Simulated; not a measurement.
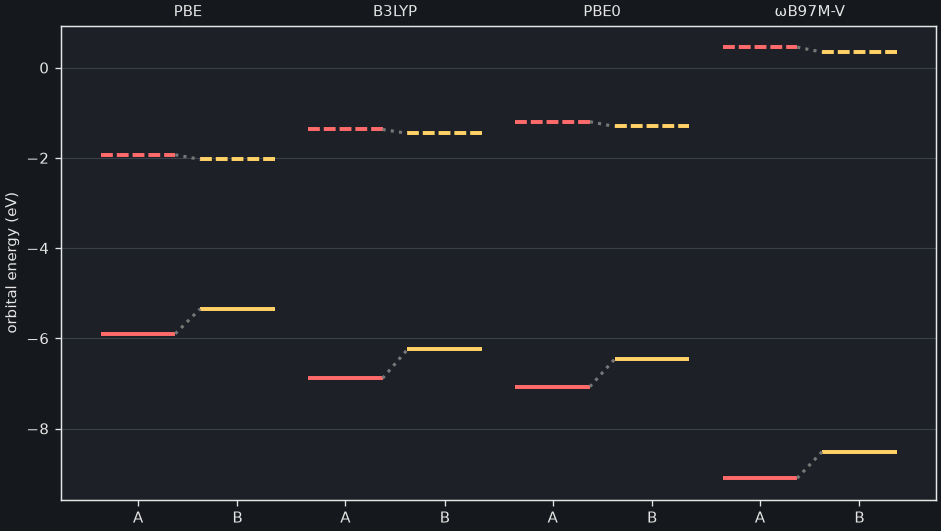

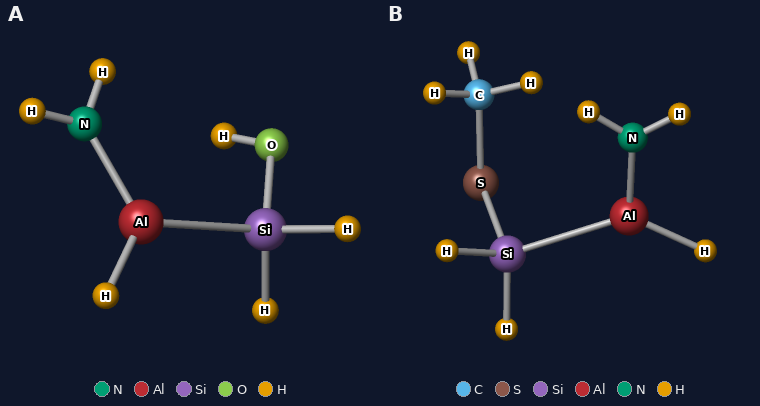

One change: A, AlSiNH₆O (SMILES [NH2][AlH][SiH2]O), becomes B, CH₈AlNSSi (SMILES CS[SiH2][AlH][NH2]). OH on Si is replaced by CH₃S (bound through S). HOMO (solid) and LUMO (dashed) computed in def2-TZVPP at PBE0-D4/def2-TZVP geometries, both minima by their frequencies, gas phase. Empty levels above zero depend strongly on the basis.

Question: What does the change do to HOMO and LUMO?

Answer: PBE: the HOMO rises by 0.55 eV, the LUMO falls by 0.10 eV, and the separation goes from 3.97 to 3.31 eV. B3LYP: the HOMO rises by 0.64 eV, the LUMO falls by 0.09 eV, and the separation goes from 5.52 to 4.79 eV. PBE0: the HOMO rises by 0.61 eV, the LUMO falls by 0.10 eV, and the separation goes from 5.87 to 5.16 eV. ωB97M-V: the HOMO rises by 0.59 eV, the LUMO falls by 0.11 eV, and the separation goes from 9.56 to 8.86 eV.

Question: Do the functionals agree on the effect?

Answer: They agree on the direction for both levels; the HOMO shift lies between 0.55 and 0.64 eV and the LUMO shift between −0.11 and −0.09 eV, while the separations themselves differ by up to 5.6 eV between functionals.

Note: one conformer of each flexible molecule.
